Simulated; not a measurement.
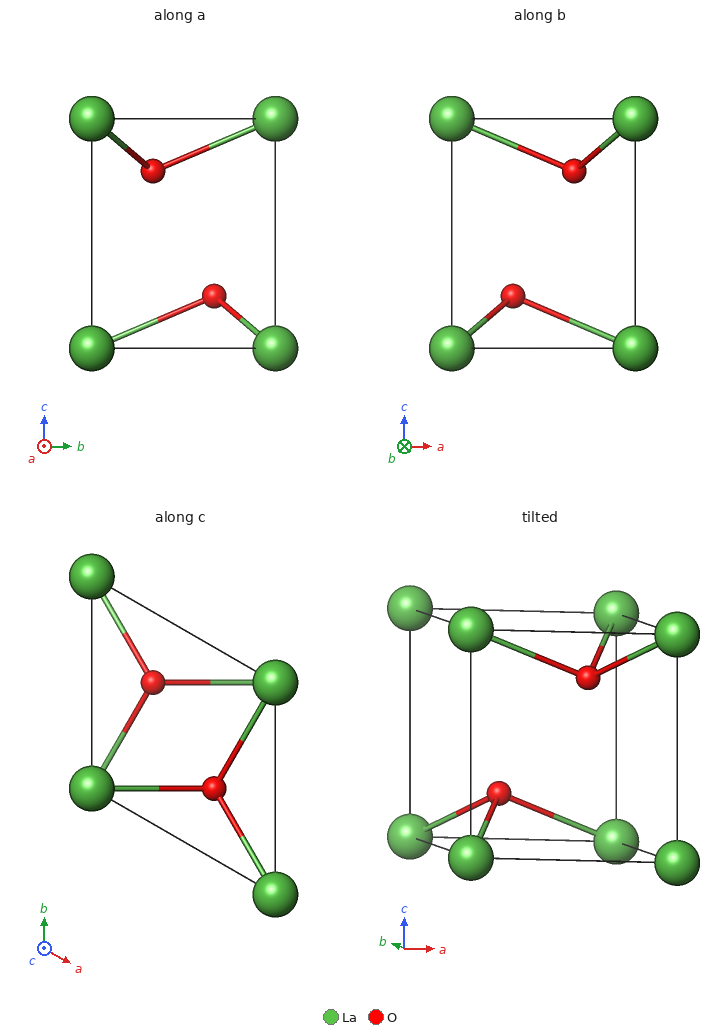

The image is a ball-and-stick drawing of a crystal, viewed along the a axis, along the b axis, along the c axis and slightly off an axis. The conventional unit cell is outlined; an atom on or near a face, edge or corner is repeated at each equivalent position.

Lattice parameters: a = 3.850 Å, b = 3.850 Å, c = 4.171 Å, α = 90.00°, β = 90.00°, γ = 120.00°. Put a along x and b in the xy plane.

Record the structure as a POSCAR file, with free fractional coordinates to two decimals.

Answer.
```
La O
1.0
     3.850    0.000    0.000
    -1.925    3.334    0.000
     0.000    0.000    4.171
La O
1 2
Direct
  0.00 0.00 0.00
  0.3333 0.6667 0.23
  0.6667 0.3333 0.77
```

The model was built from a structure type filled with these elements by a generator (whether the compound takes this form wasn't checked). The geometry is the end of a relaxation with DFT PBE, scalar-relativistic, plane waves, PAW.

Timing: the PBE cell relaxation behind this (3 atoms in its input) took 59 s (wall time) on 2 threads of Arm Neoverse V2, with a peak memory of 0.4 GiB. The host was shared, so the time is rough. The program was a development build.
